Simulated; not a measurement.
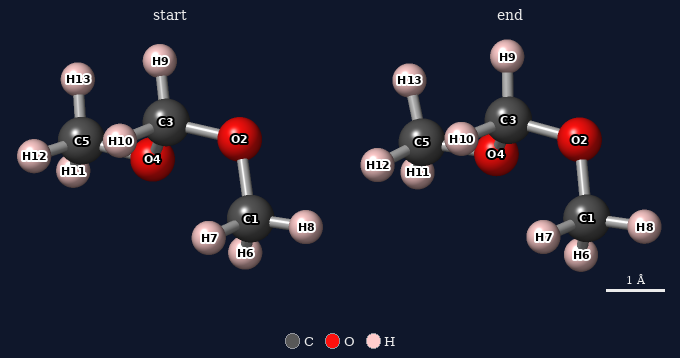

The structure of C3H8O2 (coarse preliminary run) before (left) and after (right) a relaxation, at one scale.

Style: ball-and-stick. Shown from a free direction.

The start comes from a force field.

All numbers below come from RKS PBE-D4/def2-SVP. (force threshold 0.03 eV/Å; at most 200 steps)

**Summarise the run.**

The energy falls by 16.2 kJ/mol in 4 accepted moves (5 points after the start). Largest force component: 1.4 eV/Å at the start, 0.022 eV/Å at the end. The line search rejected the trial step at point 2 of the run, counted from 0. The largest move after the best rigid fit is that of H12, 0.18 Å. Largest moves by element: H 0.18 Å, O 0.12 Å, C 0.07 Å. Near-neighbour distances that change, for instance: C1–H8 1.068 → 1.107 Å, C5–H12 1.083 → 1.119 Å, C5–H13 1.087 → 1.119 Å, C1–O2 1.442 → 1.418 Å. Bond angles that change, for instance: O4–C3–H9 105.7° → 111.0°, O2–C3–H9 111.2° → 106.7°, O2–C1–H6 108.2° → 111.8°.

Run time: the run behind this (13 atoms in its input) took 6 s of wall time on 4 threads of Intel Xeon Platinum 8488C. The command was `dft run in.yaml --threads 4 --pin off --events-out ev --progress --plain --max-ram 10444MiB`. The host was shared with other jobs. The program was a development build.
